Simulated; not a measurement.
## Se on Al(110): change of the work function

How does Se on the longbridge site change the work function of Al(110) as the layer fills?

Program: an electronic-structure code. Level of theory: plane-wave DFT, RPBE, built-in PAW, in the first sound run; inputs show where later runs differ. Results are calculated unless marked as measured.

### Step 1. Starting point

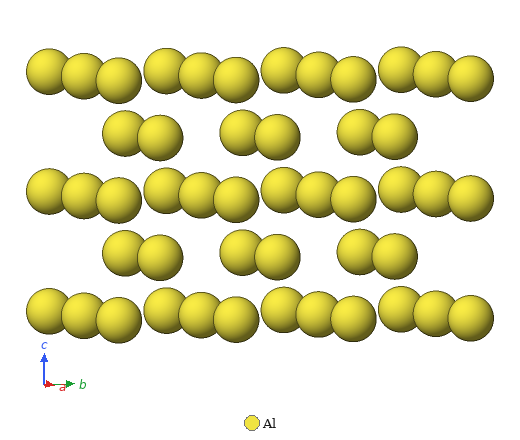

The starting structure, seen from the side, with the c axis up (aluminium yellow). 2×3×1 cells are drawn. Some periodic images of atoms are drawn too.

The cell holds 5 atoms: 5 Al. Its edges and angles: a = 4.050 Å, b = 2.864 Å, c = 23.728 Å, α = 90.0°, β = 90.0°, γ = 90.0°. Vacuum lies along c.

### Step 2. The clean slab

The bare slab comes first, as the zero from which every change is counted. The two lowest layers are held at bulk places and the upper ones relax. The dipole correction removes the false field that a one-sided slab makes across the periodic vacuum, so each face gets a flat vacuum level of its own.

input.yaml

```yaml
crystal:
  lattice:
    - [4.05, 0.0, 0.0]
    - [0.0, 2.8637824638, 0.0]
    - [0.0, 0.0, 23.7275649276]
  atoms:
    - { symbol: Al, position: [0.0, 0.0, 0.3793056737] }
    - { symbol: Al, position: [0.5, 0.5, 0.4396528368] }
    - { symbol: Al, position: [0.0, 0.0, 0.5] }
    - { symbol: Al, position: [0.5, 0.5, 0.5603471632] }
    - { symbol: Al, position: [0.0, 0.0, 0.6206943263] }
kpoints:
  mp_grid: { grid: [8, 10, 1] }
hamiltonian:
  xc: rpbe
scf:
  occupations: { method: fermi_dirac, width: 0.1 }
  convergence: { dr2_threshold: 1.0e-08 }
efield:
  axis: 3
  dipole_correction: true
  ramp_position: 0.97
  ramp_width: 0.06
relax:
  f_tol: 0.02
  max_steps: 60
  constraints: [{ sites: [0, 1] }]
output:
  write_potential: true
  write_density: true
  volumetric_format: npy
```

Started as:

```bash
$ dft run input.yaml --threads 4 --pin off --max-ram 6144MiB --backend cpu --events-out ev --progress --plain --runs-dir out
```

Numbers of over 12 decimals in the logs are rounded to 6 here.

Output:

```text
Engine: dft, aarch64-unknown-linux-gnu
Pseudopotentials: kind: paw
Pseudopotential: Al, paw, valence charge 3, recommended cutoff 420 eV (normal), Al.paw
Functional definition: RPBE
  parameter kappa = 0.804
  parameter beta = 0.066725
  exchange = rpbe_x(kappa = kappa, mu = beta*pi^2/3)
  correlation = pbe_c(beta = beta)
Crystal: 5 atoms, lattice volume = 275.200 Å³
Basis set: ecut = 420 eV, 5383 PW (Γ), exchange–correlation on 60×40×320 points (8 copies of the dense FFT grid, shifted against one another)
Bands: 13, of which v1, the nominal top of the filled ones, is band 8 counted from 1 (7 counted from 0)
Symmetry: 4 space group operations
k-points: 30 of 80
Non-local potential: Al, projectors of the file, l = 0: 2, l = 1: 2, l = 2: 1
PAW form: soft (Blöchl's): semilocal exchange-correlation on the pseudo side does not see the compensation charge
PAW frozen core: Al, regenerated for the run's functional, and the local potential with it (the file was generated under x = pbe(κ = 0.804, μ = 0.219515), c = pbe(β = 0.066725))
PAW one-centre angular grid: Al, 110 points (default); XC on 64 Gauss nodes
Initial density: superposition of atomic densities (neutral atoms: chi_scale 0, normalization atom), corrected by the library's trained network
Initial wavefunctions: pseudopotential atomic-orbital guess
Functional: x = rpbe, c = pbe(β = 0.066725)
SCF iter   1: F=—  HF=-2700.957090 eV  |F-HF|=—  |Δ(HF+E_count)|=         —  Δρ=1.46e-3  dr2=9.83e-3  ethr=1.77e-3  p=0.000 e·Å  D=8.51e-15 V/Å  ΔV_dip=-0.00 eV  dr2_dipole=3.44e-9  V_vac-E_F(+/−)=3.82/3.82 eV  ⟨swp⟩=8.7  Hψ=3209  notcnv=0
efield: sawtooth ramp at fractional position 0.9700 (set: `efield.ramp_position`, or a place that a band, a saddle search or an elastic batch's reference lends), width 0.0600; the density the first Hamiltonian is built on has a dipole p = 0.000 e·Å; the dipole correction subtracts the counter field D = 8.51e-15 V/Å, which shifts the + side's vacuum level by -0.00 eV against the − side's; the planar-averaged density in the ramp window peaks in size at 5.3e-6 e/Å³
preconditioner: auto → LDOS  [metal: Δε(μ)=0.044 eV  Ē_g=6.215 eV  σ=0.100 eV  W_gap=0.11  n_scr=22 (ndim 8)  ℏωp=8.7 eV  f_vac=0.557  D(μ)=2.49/eV (n_scr^D=8)  β→1.0]
SCF iter   2: F=—  HF=-2700.954966 eV  |F-HF|=—  |Δ(HF+E_count)|=   2.12e-3  Δρ=3.21e-4  dr2=4.90e-4  ethr=6.56e-5  p=0.000 e·Å  D=6.61e-6 V/Å  ΔV_dip=-0.00 eV  dr2_dipole=2.79e-9  V_vac-E_F(+/−)=3.91/3.91 eV  ⟨swp⟩=2.6  Hψ=949  notcnv=0
SCF iter   3: F=—  HF=-2700.955199 eV  |F-HF|=—  |Δ(HF+E_count)|=   2.33e-4  Δρ=9.42e-5  dr2=4.61e-5  ethr=3.27e-6  p=0.000 e·Å  D=2.29e-6 V/Å  ΔV_dip=-0.00 eV  dr2_dipole=2.20e-11  V_vac-E_F(+/−)=3.91/3.91 eV  ⟨swp⟩=2.3  Hψ=657  notcnv=0
SCF iter   4: F=—  HF=-2700.955314 eV  |F-HF|=—  |Δ(HF+E_count)|=   1.15e-4  Δρ=2.31e-5  dr2=2.22e-6  ethr=3.08e-7  p=0.000 e·Å  D=9.93e-9 V/Å  ΔV_dip=-0.00 eV  dr2_dipole=6.19e-11  V_vac-E_F(+/−)=3.91/3.91 eV  ⟨swp⟩=2.7  Hψ=661  notcnv=0
SCF iter   5: F=—  HF=-2700.955323 eV  |F-HF|=—  |Δ(HF+E_count)|=   9.00e-6  Δρ=6.19e-6  dr2=1.53e-7  ethr=1.48e-8  p=0.000 e·Å  D=3.43e-7 V/Å  ΔV_dip=-0.00 eV  dr2_dipole=1.13e-12  V_vac-E_F(+/−)=3.91/3.91 eV  ⟨swp⟩=2.5  Hψ=648  notcnv=0
SCF iter   6: F=-2700.955323 eV  HF=-2700.955323 eV  |F-HF|=2.32e-8  |Δ(HF+E_count)|=   3.17e-7  Δρ=1.14e-6  dr2=7.28e-9  ethr=6.67e-11  p=-0.000 e·Å  D=-9.09e-8 V/Å  ΔV_dip=0.00 eV  dr2_dipole=1.41e-12  V_vac-E_F(+/−)=3.91/3.91 eV  ⟨swp⟩=8.0  Hψ=2850  notcnv=0
SCF 1 converged in 6 iterations: F = -2700.955323 eV  dr2 = 7.28e-9
  greatest PAW one-centre occupation: 0.477 electrons in one spin orbital (limit 2), on the Al atom at site 0 (counted from 0), in its partial waves of l = 0
relax step   1: F+E_penalty+E_count = -2700.95532324 eV  Δ(F+E_penalty+E_count) = +0.000e0 eV  max|allowed force component| = 1.843e-1 eV/Å  Δτ_max = 0.0000 Å  (6 SCF iters, accepted)
Initial density: handed on by an earlier stage of this run
Initial wavefunctions: those handed on with the density
iter 1 solved again at ethr=6.83e-5 eV; its pass at ethr=3.10e-3 eV (dr2=1.03e-2 eV) is discarded
SCF iter   1: F=—  HF=-2700.963167 eV  |F-HF|=—  |Δ(HF+E_count)|=         —  Δρ=7.18e-4  dr2=1.12e-2  ethr=6.83e-5  p=-0.000 e·Å  D=-9.32e-8 V/Å  ΔV_dip=0.00 eV  dr2_dipole=2.02e-3  V_vac-E_F(+/−)=3.92/3.92 eV  ⟨swp⟩=1.1  Hψ=1815  notcnv=0
efield: sawtooth ramp at fractional position 0.9700 (set: `efield.ramp_position`, or a place that a band, a saddle search or an elastic batch's reference lends), width 0.0600; the density the first Hamiltonian is built on has a dipole p = -0.000 e·Å; the dipole correction subtracts the counter field D = -9.32e-8 V/Å, which shifts the + side's vacuum level by +0.00 eV against the − side's; the planar-averaged density in the ramp window peaks in size at 7.8e-8 e/Å³
preconditioner: auto → LDOS  [metal: Δε(μ)=0.002 eV  Ē_g=6.221 eV  σ=0.100 eV  W_gap=0.01  n_scr=22 (ndim 8)  ℏωp=8.7 eV  f_vac=0.558  D(μ)=2.43/eV (n_scr^D=8)  β→1.0]
SCF iter   2: F=—  HF=-2700.961717 eV  |F-HF|=—  |Δ(HF+E_count)|=   1.45e-3  Δρ=3.15e-4  dr2=5.63e-4  ethr=6.83e-5  p=0.000 e·Å  D=1.08e-4 V/Å  ΔV_dip=-0.00 eV  dr2_dipole=5.47e-5  V_vac-E_F(+/−)=3.91/3.92 eV  ⟨swp⟩=2.7  Hψ=616  notcnv=0
SCF iter   3: F=—  HF=-2700.961774 eV  |F-HF|=—  |Δ(HF+E_count)|=   5.62e-5  Δρ=8.42e-5  dr2=9.00e-5  ethr=3.76e-6  p=-0.001 e·Å  D=-4.23e-4 V/Å  ΔV_dip=0.01 eV  dr2_dipole=1.80e-7  V_vac-E_F(+/−)=3.92/3.91 eV  ⟨swp⟩=2.2  Hψ=673  notcnv=0
SCF iter   4: F=—  HF=-2700.961887 eV  |F-HF|=—  |Δ(HF+E_count)|=   1.14e-4  Δρ=3.42e-5  dr2=1.54e-5  ethr=6.00e-7  p=-0.000 e·Å  D=-2.12e-4 V/Å  ΔV_dip=0.01 eV  dr2_dipole=3.64e-7  V_vac-E_F(+/−)=3.92/3.91 eV  ⟨swp⟩=2.4  Hψ=610  notcnv=0
SCF iter   5: F=—  HF=-2700.961888 eV  |F-HF|=—  |Δ(HF+E_count)|=   9.89e-7  Δρ=8.44e-6  dr2=1.04e-6  ethr=1.02e-7  p=-0.000 e·Å  D=-1.42e-4 V/Å  ΔV_dip=0.00 eV  dr2_dipole=9.55e-9  V_vac-E_F(+/−)=3.92/3.91 eV  ⟨swp⟩=2.1  Hψ=559  notcnv=0
SCF iter   6: F=—  HF=-2700.961895 eV  |F-HF|=—  |Δ(HF+E_count)|=   7.04e-6  Δρ=1.13e-6  dr2=1.37e-8  ethr=6.94e-9  p=-0.000 e·Å  D=-9.93e-5 V/Å  ΔV_dip=0.00 eV  dr2_dipole=5.40e-11  V_vac-E_F(+/−)=3.92/3.91 eV  ⟨swp⟩=2.4  Hψ=623  notcnv=0
SCF iter   7: F=-2700.961895 eV  HF=-2700.961895 eV  |F-HF|=2.15e-9  |Δ(HF+E_count)|=   2.48e-8  Δρ=2.60e-7  dr2=7.57e-10  ethr=6.67e-11  p=-0.000 e·Å  D=-9.10e-5 V/Å  ΔV_dip=0.00 eV  dr2_dipole=7.72e-12  V_vac-E_F(+/−)=3.92/3.91 eV  ⟨swp⟩=9.1  Hψ=2511  notcnv=0
SCF 2 converged in 7 iterations: F = -2700.961895 eV  dr2 = 7.57e-10
  greatest PAW one-centre occupation: 0.478 electrons in one spin orbital (limit 2), on the Al atom at site 0 (counted from 0), in its partial waves of l = 0
relax step   2: F+E_penalty+E_count = -2700.96189528 eV  Δ(F+E_penalty+E_count) = -6.572e-3 eV  max|allowed force component| = 3.092e-2 eV/Å  Δτ_max = 0.0389 Å  (7 SCF iters, accepted)
SCF iter   1: F=—  HF=-2700.961911 eV  |F-HF|=—  |Δ(HF+E_count)|=         —  Δρ=1.38e-4  dr2=3.49e-4  ethr=4.22e-5  p=-0.000 e·Å  D=-9.10e-5 V/Å  ΔV_dip=0.00 eV  dr2_dipole=8.08e-5  V_vac-E_F(+/−)=3.92/3.92 eV  ⟨swp⟩=2.1  Hψ=1244  notcnv=0
efield: sawtooth ramp at fractional position 0.9700 (set: `efield.ramp_position`, or a place that a band, a saddle search or an elastic batch's reference lends), width 0.0600; the density the first Hamiltonian is built on has a dipole p = -0.000 e·Å; the dipole correction subtracts the counter field D = -9.10e-5 V/Å, which shifts the + side's vacuum level by +0.00 eV against the − side's; the planar-averaged density in the ramp window peaks in size at 5.5e-8 e/Å³
preconditioner: auto → LDOS  [metal: Δε(μ)=0.002 eV  Ē_g=6.224 eV  σ=0.100 eV  W_gap=0.00  n_scr=22 (ndim 8)  ℏωp=8.7 eV  f_vac=0.559  D(μ)=2.43/eV (n_scr^D=8)  β→1.0]
SCF iter   2: F=—  HF=-2700.961873 eV  |F-HF|=—  |Δ(HF+E_count)|=   3.79e-5  Δρ=3.93e-5  dr2=1.04e-5  ethr=2.32e-6  p=-0.000 e·Å  D=-1.39e-5 V/Å  ΔV_dip=0.00 eV  dr2_dipole=1.80e-6  V_vac-E_F(+/−)=3.92/3.92 eV  ⟨swp⟩=2.3  Hψ=811  notcnv=0
SCF iter   3: F=—  HF=-2700.962008 eV  |F-HF|=—  |Δ(HF+E_count)|=   1.35e-4  Δρ=1.20e-5  dr2=1.66e-6  ethr=6.95e-8  p=-0.000 e·Å  D=-4.10e-6 V/Å  ΔV_dip=0.00 eV  dr2_dipole=2.15e-8  V_vac-E_F(+/−)=3.92/3.92 eV  ⟨swp⟩=2.5  Hψ=689  notcnv=0
SCF iter   4: F=—  HF=-2700.962016 eV  |F-HF|=—  |Δ(HF+E_count)|=   8.14e-6  Δρ=1.97e-6  dr2=2.26e-8  ethr=1.10e-8  p=-0.000 e·Å  D=-2.53e-5 V/Å  ΔV_dip=0.00 eV  dr2_dipole=9.11e-10  V_vac-E_F(+/−)=3.92/3.92 eV  ⟨swp⟩=2.5  Hψ=624  notcnv=0
SCF iter   5: F=-2700.962016 eV  HF=-2700.962016 eV  |F-HF|=9.36e-9  |Δ(HF+E_count)|=   3.71e-8  Δρ=6.30e-7  dr2=2.68e-9  ethr=6.67e-11  p=-0.000 e·Å  D=-2.60e-5 V/Å  ΔV_dip=0.00 eV  dr2_dipole=6.47e-10  V_vac-E_F(+/−)=3.92/3.92 eV  ⟨swp⟩=9.4  Hψ=2570  notcnv=0
SCF 3 converged in 5 iterations: F = -2700.962016 eV  dr2 = 2.68e-9
relax step   3: F+E_penalty+E_count = -2700.96201622 eV  Δ(F+E_penalty+E_count) = -1.209e-4 eV  max|allowed force component| = 8.417e-3 eV/Å  Δτ_max = 0.0096 Å  (5 SCF iters, accepted)
NSCF: frozen V_eff on 30 k-points
the band table was solved once a step of the walk had ended and its energy, with any forces and stress, was formed, with the checks that follow a solve (3704 applications of the Hamiltonian). They found nothing against the state; the energy, forces and stress were not computed again (output.eigenvalues in the input reference)
WARN: The output density's exchange-correlation potential varies sharply where the density is thin. Do not read a vacuum level from v_tot or v_xc, or from such a field of the output density. On a cell that repeats whose density bears no net charge and no dipole along the vacuum's axis use v_es (v_loc + v_h of the components); under efield.dipole_correction with no amplitude use v_es + v_field, which holds any externa [...]
SCF converged after 5 iterations
Free energy (F): -2700.962016 eV
Harris-Foulkes:  -2700.962016 eV  (|F-HF|=9.36e-9)
Internal energy: -2700.885023 eV  (E = F + TS)
E sigma→0 (E₀):  -2700.923520 eV
Entropy (-TS):   -0.076993 eV (-15.399 meV/atom)
Fermi energy:    -0.236718 eV
Dipole field:    D = -0.000055 V/Å  (p = -0.000084 e·Å, saw-weighted, corrected)
Work function:   Φ+ = 3.9172 eV   Φ− = 3.9159 eV
Levels:          The Fermi level and band energies are counted from a zero that moves with the ramp; work functions are not
--- Per-component energies (eV) ---
  E_band       = -65.547499
  E_kinetic    = 106.538593
  E_local      = -3292.109496  (includes V_loc(G=0)·N_el)
  E_nonlocal   = 50.641539
  E_hartree    = 1612.367061
  E_xc         = -195.043850
  E_vxc        = -138.456896  (∫ρ·V_xc dr)
  E_paw        = -2350.154109  (= ΣΔE_a)
  E_vpaw       = -16.895215  (= ΣTr[D̂ρ^β])
  E_aug_tail   = -0.000007  (compensation charges beyond the density's cutoff)
  E_efield     = 0.000000  (sawtooth field / dipole correction)
  E_vefield    = -0.000003  (∫n·V_field dr)
  E_ewald      = 1366.961553
  E_core_change = -0.086307  (= ΣΔE_core)
  E_smearing   = -0.076993  (= −TS)
  E_closure    = -0.000000  (closes the sum)
  Σ components = -2700.962016   (vs F -2700.962016, Δ=0.00e0)
--- Forces (eV/Å), atoms counted from 1 ---
  atom   1  Al     0.00000000     0.00000000     0.13123472
  atom   2  Al     0.00000000     0.00000000    -0.13768197
  atom   3  Al     0.00000000     0.00000000     0.00841674
  atom   4  Al     0.00000000     0.00000000    -0.00143184
  atom   5  Al     0.00000000     0.00000000    -0.00052158
  max |Σ_I F_I| component: 1.61e-5 eV/Å
--- Band table (eV; the first three rows and the last of 30) ---
  k-point 0: bands = [... 4 lower, -2.6941, -1.2905, -1.1177, -1.0294, 0.4635, 1.4375, 1.7248, 3.0338, ... 1 higher]
  k-point 1: bands = [... 4 lower, -2.5288, -1.1273, -0.9524, -0.8643, 0.6280, 1.6030, 1.8690, 2.9710, ... 1 higher]
  k-point 2: bands = [... 4 lower, -2.0325, -0.7721, -0.4566, -0.3875, 0.5969, 1.0438, 1.8243, 2.0994, ... 1 higher]
  k-point 29: bands = [... 4 lower, -2.9270, -2.8921, -2.7603, -1.6043, -1.0473, 0.0981, 0.4244, 0.5642, ... 1 higher]
--- Relaxed structure (3 steps of the walk, 3 accepted, 0 SCFs on fresh bases) ---
  F+E_penalty+E_count = -2700.96201622 eV   max|allowed force component| = 8.417e-3 eV/Å
  atoms:
    - { symbol: Al, position: [0.0, 0.0, 0.3793056737] }
    - { symbol: Al, position: [0.5, 0.5, 0.4396528368] }
    - { symbol: Al, position: [0.0, 0.0, 0.499649] }
    - { symbol: Al, position: [0.5, 0.5, 0.561920] }
    - { symbol: Al, position: [0.0, 0.0, 0.618815] }
```

It took 5.9 s on 4 threads of Arm Neoverse V2, shared host; peak memory 0.54 GiB; 23 s of CPU time.

Relaxation path:

| step | energy less that of the first step (eV) | largest force component (eV/Å) |
| --- | --- | --- |
| 1 | 0.0000 | 0.1843 |
| 2 | -0.0066 | 0.0309 |
| 3 | -0.0067 | 0.0084 |

The run keeps the 4 symmetry operations that it works with, so distortions that break them were not tested.

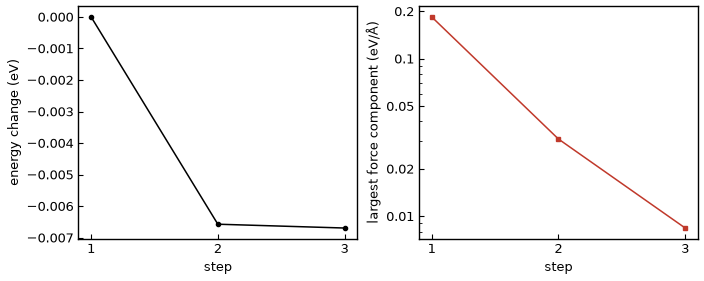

Energy and largest force along the relaxation.

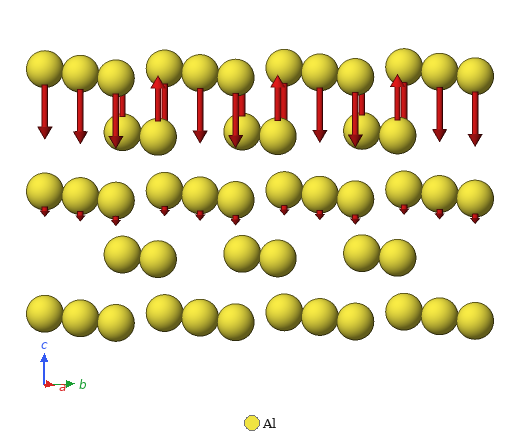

Displacements in the relaxation, exaggerated; the longest in the cell stands for 0.04 Å. 2×3×1 cells are drawn. Some periodic images of atoms are drawn too.

The atoms that moved most (Å):

| atom | dx | dy | dz | length |
| --- | --- | --- | --- | --- |
| Al5 | 0.000 | 0.000 | -0.045 | 0.045 |
| Al4 | 0.000 | 0.000 | 0.037 | 0.037 |
| Al3 | 0.000 | 0.000 | -0.008 | 0.008 |

Final coordinates:

```cif
data_structure
_symmetry_space_group_name_H-M 'P 1'
_symmetry_Int_Tables_number 1
_cell_length_a 4.0500
_cell_length_b 2.8638
_cell_length_c 23.7276
_cell_angle_alpha 90.000
_cell_angle_beta 90.000
_cell_angle_gamma 90.000
_cell_volume 275.20
loop_
_atom_site_label
_atom_site_type_symbol
_atom_site_fract_x
_atom_site_fract_y
_atom_site_fract_z
_atom_site_occupancy
Al1 Al 0.00000 0.00000 0.37931 1
Al2 Al 0.50000 0.50000 0.43965 1
Al3 Al 0.00000 0.00000 0.49965 1
Al4 Al 0.50000 0.50000 0.56192 1
Al5 Al 0.00000 0.00000 0.61882 1
```

Numbers from this step:

```yaml
energy_at_zero_smearing: -2700.9235 eV
work_function_upper_face: 3.917 eV
dipole_along_the_normal: -8.40e-5 e·Å
```

Running mean over 1.432 Å of the planar mean; the ramp of the sawtooth is left out. Electron's electrostatic potential energy less the Fermi level against z:

```
z (Å)  electron's electrostatic potential energy less the Fermi level (eV)
    4                                                                 3.92
    6                                                                 3.88
    8                                                                0.596
   10                                                                -4.70
   12                                                                -4.65
   14                                                                -4.95
   16                                                                 1.98
   18                                                                 3.90
   20                                                                 3.92
```

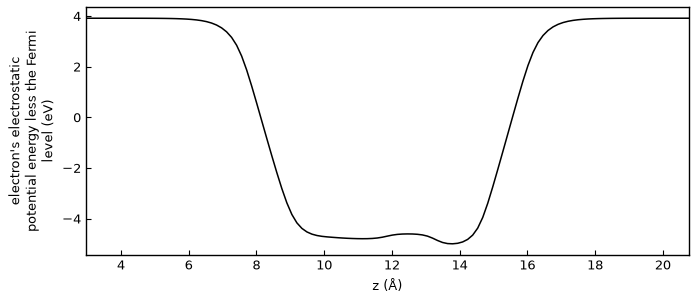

Electron's electrostatic potential energy less the Fermi level, plotted against z.

The relaxation took 3 steps and lowered the energy by 0.0067 eV; the largest force on the free atoms ends at 0.0084 eV/Å.

The work function of the upper face is 3.92 eV.

(Part 1 of 5 ends here.)

[Logs are printed without paths, hosts, clocks, repeated set-up lines and the standing remarks that a program may print on its own settings, such as how far it seeks lower states.]

[Hosts, paths, dates, database ids (printed as entryN), source tags and the programs' standing remarks are cut or masked in the printed files.]

[Maps of the electrostatic potential energy from the program leave out the sawtooth potential of an applied field or a dipole correction, so their vacuum need not be flat; planar profiles and work functions include it.]
